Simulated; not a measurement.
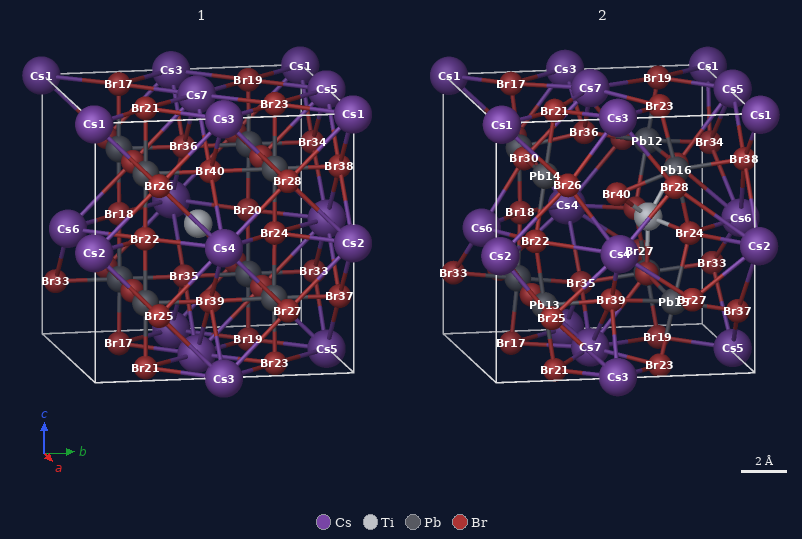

Two geometries of a defect cell of composition Cs₇TiPb₈Br₂₄ (cell charge +1), drawn at one scale. One is the start of a relaxation, the other its converged end. A ball-and-stick model of the cell of the calculation (origin shifted), seen slightly off an axis.

All numbers below come from DFT, PBEsol, PAW, plane waves. Settings: plane-wave cutoff 420 eV; k-point mesh 1 × 1 × 1; mesh shifted by (0.25, 0.25, 0.25); collinear spin; atoms relaxed in a fixed cell; force threshold 0.03 eV/Å; at most 80 steps.

Which geometry has the lower energy?

Structure 2 is the relaxed one. The atoms of the start lie slightly off their symmetric places, so part of the fall in energy undoes that. The energy falls by 4.911 eV per cell of the calculation in 20 geometry steps. Largest force component: 0.27 eV/Å at the start, 0.019 eV/Å at the end. The atom that moves furthest is the Ti atom (2.21 Å roughly along +b). By element the largest moves are Ti 2.21 Å, Br 1.83 Å, Cs 0.61 Å, Pb 0.23 Å. The lattice vectors keep their values. Near-neighbour distances that change, for instance: Br–Cs 4.171 → 6.031 Å, Br–Ti 4.153 → 2.608 Å, Br–Ti 4.108 → 2.572 Å, Br–Ti 4.119 → 2.598 Å. New bonds form, among them: Br–Ti (4.09 → 2.67 Å), Br–Ti (4.10 → 2.66 Å), Br–Ti (4.11 → 2.57 Å), Br–Ti (4.12 → 2.60 Å). Bonds break, among them: Br–Cs (4.17 → 6.03 Å), Br–Pb (2.94 → 3.87 Å). Among the angles between lasting bonds that change: Pb–Br–Pb 178.7° → 144.3°, Pb–Br–Pb 179.5° → 146.2°, Pb–Br–Pb 178.3° → 146.0°. The run took 61 s on 1 × NVIDIA GB300 Max-Q with 8 threads of Arm Neoverse-V2, peak memory 2.4 GiB.

Limits of the set-up: the cell is charged, on a uniform background, and energies carry no finite-size correction.
